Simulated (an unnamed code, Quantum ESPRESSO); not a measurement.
# BP, zinc blende or diamond type, strained in the (001) plane: the gap on the mesh at a withheld member of a series

**Set-up.** Quantum ESPRESSO 7.5, PBE, GBRV ultrasoft. The cubic cell is relaxed first; each member is held at its strain in the plane while the axis along [001] relaxes. pwcond (ikind = 0) gives the complex bands along [001] at three points across. Fixed occupations. The series steps biaxial strain in the plane.

```tsv
biaxial strain in the plane	gap on the mesh (eV)
-4 %	0.764
-3 %	0.900
-1 %	1.162
0 %	1.254
1 %	1.065
2 %	0.882
3 %	0.706
4 %	0.536
```

One more run was made and is withheld. What is the gap on the mesh at −2 %?

By hand: The rows at -3 % and -1 % give a slope of (1.162 − (0.900))/(−1 − (−3)) = 0.131, so a straight line gives 1.031 eV. A parabola through these and the row at -4 % gives 1.033 eV.

**Check.** 1.032 eV. The line misses by −0.001 and the parabola by +0.001 eV. Both misses are under 5 % of the step from the nearer row.

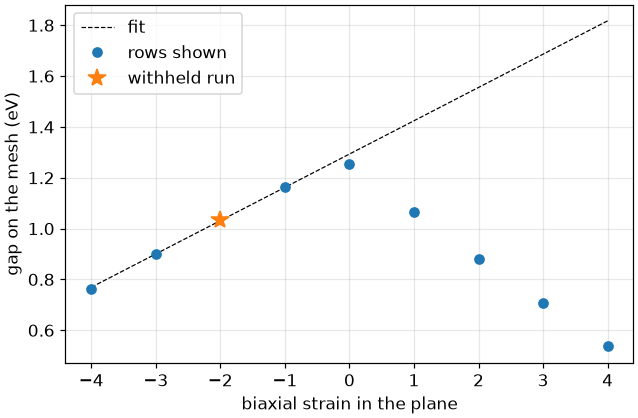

The rows shown, the fit and the withheld run.

**Limits.** Atoms keep their symmetric sites, so polar or tilted distortions are left out; semilocal gaps and decay constants are too small; no spin-orbit coupling; three points across.

Wall times in the study that this comes from, which may hold more runs than are used here (PBE, BP, 4 atoms), all on 4 MPI ranks of Intel Xeon 6975P-C (Granite Rapids), shared host:

| program | run | k-mesh | cutoff | runs | wall time |
| --- | --- | --- | --- | --- | --- |
| Quantum ESPRESSO's pw.x | cell relaxation | 8×8×6 | 50 Ry | 9 | 14 to 21 s each |
| Quantum ESPRESSO's pw.x | SCF | 8×8×6 | 40 Ry | 9 | 3.3 to 4.1 s each |
| Quantum ESPRESSO's pwcond.x | complex bands | – | – | 9 | 25 to 38 s each |

Each time is that of one step. Some steps read the files of earlier runs, which need not all be listed here.

[Logs are printed without paths, hosts, clocks, repeated set-up lines and the standing remarks that a program may print on its own settings, such as how far it seeks lower states.]
